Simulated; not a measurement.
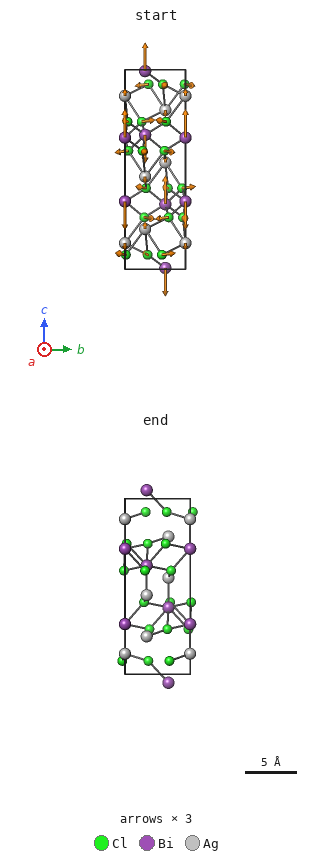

The structure of solid AgBiCl₃ (a generated structure, set up in R-3) before (top) and after (bottom) a relaxation, at one scale. The orange arrows give the displacements (the part carried along by the change of the cell is left out), 3 times their true length.

Style: ball-and-stick. Shown: the conventional cell (3 times the calculation's cell), along the a axis. Lengths and directions refer to the drawn axes.

The start is a swapped structure.

These are results of DFT, PAW plane waves, r2SCAN, not measurements.

Input
```yaml
crystal:
  lattice:
    - [6.85685, 0.0, 0.0]
    - [-3.428425, 5.938207, 0.0]
    - [0.0, -3.958801, 6.530685]
  atoms:
    - { symbol: Cl, position: [0.5375, 0.479, 0.7815] }
    - { symbol: Cl, position: [0.3025, 0.84, 0.7815] }
    - { symbol: Cl, position: [0.9415, 0.244, 0.7815] }
    - { symbol: Cl, position: [0.4625, 0.521, 0.2185] }
    - { symbol: Cl, position: [0.6975, 0.16, 0.2185] }
    - { symbol: Cl, position: [0.0585, 0.756, 0.2185] }
    - { symbol: Bi, position: [0.3404, 0.6808, 0.0212] }
    - { symbol: Bi, position: [0.6596, 0.3192, 0.9788] }
    - { symbol: Ag, position: [0.1312, 0.2624, 0.3936] }
    - { symbol: Ag, position: [0.8688, 0.7376, 0.6064] }
  symmetry: { tolerance: 0.0003 }
kpoints:
  mp_grid: { grid: [4, 4, 4], shift: [0, 0, 0] }
magnetization:
  spin_polarized: false
scf:
  occupations: { method: fermi_dirac, width: 0.0231 }
  lower_state_search: "off"
hamiltonian:
  pseudopotentials: { kind: paw }
  xc: r2scan
basis:
  ecutwfc: 500
  fft_grid_basis: typed
relax:
  max_steps: 60
  cell: { p_target: 0.0 }
  f_tol: 0.03
output:
  forces: true
  stress: true
  eigenvalues: true
  bader: true
  populations: true
  elf: true
  write_potential: true
  volumetric_format: npy
  dos:
    e_range: [-12, 8]
    de: 0.05
    projected: { site_lists: { Ag: [Ag], Bi: [Bi], Cl: [Cl] } }
checkpoint:
  read: saved_state
```

Run as
```bash
dft run input.yaml --threads 2 --pin off --max-ram 3584MiB --backend cpu --events-out ev --progress --plain --runs-dir out
```

Question: What changed between the two?

Answer: The largest moves relative to the cell, 0.95 Å, are those of Bi7 and Bi8. Bi8 goes along +c. Largest moves by element: Bi 0.95 Å, Cl 0.49 Å, Ag 0.24 Å. Cell: a = b 6.857 → 7.383 Å (+7.7 %), c 19.592 → 17.251 Å (−11.9 %). Volume +2.1 %. Some distances before and after: Bi7–Ag9 4.099 → 2.905 Å, Cl1–Bi8 2.564 → 3.083 Å, Cl1–Ag9 3.264 → 3.603 Å, Cl1–Ag10 2.862 → 2.606 Å. New bonds form: Bi7–Ag9 (4.10 → 2.90 Å), Bi8–Ag10 (4.10 → 2.90 Å). Bond angles that change, for instance: Cl4–Bi8–Cl5 87.2° → 116.8°, Cl1–Bi8–Cl6 97.7° → 77.4°, Cl1–Bi8–Cl2 97.0° → 77.0°. The space group stays R-3 (No. 148). The energy falls by 413 meV per atom in 14 accepted moves (16 points after the start). The largest force component goes from 2 to 0.0076 eV/Å. The pressure goes from 11.74 to −0.02 GPa. The line search rejected the trial step at point 11 of the run. The SCF was repeated once at an unchanged geometry on a basis and grid sized afresh for the cell, which shifted the energy by 0.4 meV per atom at most. Cost: 7.7 min on 2 threads of Intel(R) Xeon(R) Platinum 8375C CPU @ 2.90GHz (Ice Lake), with other jobs on the host, peak memory 1.6 GiB.
